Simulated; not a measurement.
# Layer-resolved density of states of VBr₃ monolayer

The density of states of VBr₃ monolayer, projected onto the atoms of each layer (PBE+U-D3(BJ), 12 × 12 k-points in the plane). Symbols along the top name the layers, the dashed line is the valence edge. The brightest or darkest 1 % of values share one colour.

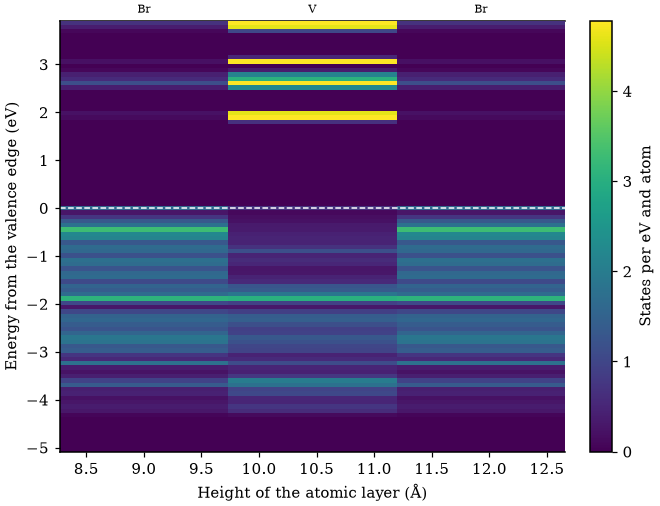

On this mesh of k-points the gap is 1.83 eV, and no layer has states in it. In the top 1 eV of the valence band the Br layers at 9.0 and 11.9 Å have the most states per atom (1.59 per eV), in the lowest 1 eV of the conduction band the V layer at 10.5 Å (1.98). Only some of the empty bands were computed, so the map stops below the last of them and may lack states near its top. The sheet is a model: the run doesn't tell whether it can be made.

Measured cost: 8.1 min on 4 threads of Arm Neoverse V1, shared host (SCF, bands and DOS, PBE+U-D3(BJ), spin-polarised, VBr3, 8 atoms, k-mesh 12×12×1, cutoff 420 eV).
